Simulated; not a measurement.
# Work function of N/Hf(0001)

A slab of N/Hf(0001) between vacuum on both sides (PBE, 6 × 6 k-points in the plane). The curve is the electrostatic potential energy of an electron, averaged over planes parallel to the surface; zero is the Fermi level.

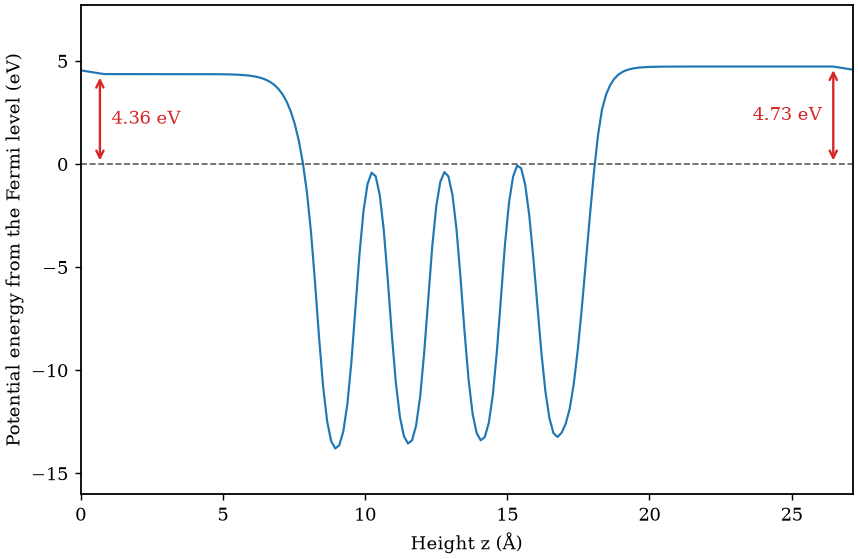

Away from the slab the potential is flat, and its height above the Fermi level is the work function: 4.73 eV on the upper face and 4.36 eV on the lower one. The difference of 0.37 eV is the step that the slab's dipole makes between its two sides. The kink at the cell's edge is the counter-step of the dipole correction. There is one N atom to 17.7 Å² of surface. N sits on the upper face alone, in fcc hollows; whether it would rather sit elsewhere isn't told here. The lower face is bare. Near the atoms the curve depends on how their cores are smoothed; only its flat parts count here. With so few layers the work function can still change by about a tenth of an eV as the slab grows.

Unless a measurement is named, the values are calculated.

Run time: 20 min on 4 threads of Arm Neoverse V1, shared host (relaxation of atoms and DOS, PBE, Hf8N, 18 atoms, k-mesh 6×6×1, cutoff 420 eV).
